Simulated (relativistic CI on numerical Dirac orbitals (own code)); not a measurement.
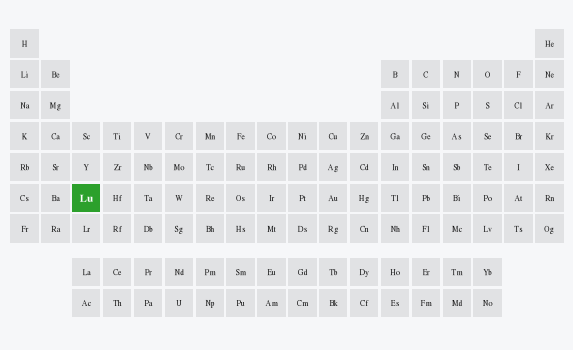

**Figure 1.** The place of lutetium in the periodic table.

# Relativistic CI calculation, with input and output: Lu²⁺

System: Lu²⁺.
Method: Dirac-Coulomb-Breit CI, KLI orbitals optimised for each configuration, model QED (radiative potential, 1s self-energy scaled to tabulated hydrogen-like ionisation energies), numerical settings as typed (relativistic CI on numerical Dirac orbitals, in-house).

## Input file
```
atom Lu  Z=71  charge=2  electrons=69
nucleus A=175  rms_radius_fm=5.3700
hamiltonian dirac-coulomb  breit=on  qed=on  c_scale=1
orbitals kli  potential=per-configuration
slater_scale 1
correlation none
mixing on
grid step=0.0125 r_max=86.5
scf mixing=0.4 start=green max_iterations=1 tolerance=2e-08 node_fill=0.05
configurations
  [Xe] 4f14 6s
  [Xe] 4f14 5d
end
```

Hardware: 1 CPU thread, shared host.

Launched within a batch (the task file carries these settings):
```bash
python <driver script> task.json out
```

The program writes its results to a structured record and prints no log; tables and figures of this report are taken from that record.

## What the run reported

```
quantity          value
 outcome  not converged
```

## What went wrong

This input holds a deliberate fault: iterations. The run did not meet its convergence test, so its last values are not results. To bear in mind: SCF of 1s2 2s2 2p6 3s2 3p6 3d10 4s2 4p6 4d10 4f14 5s2 5p6 6s did not converge.
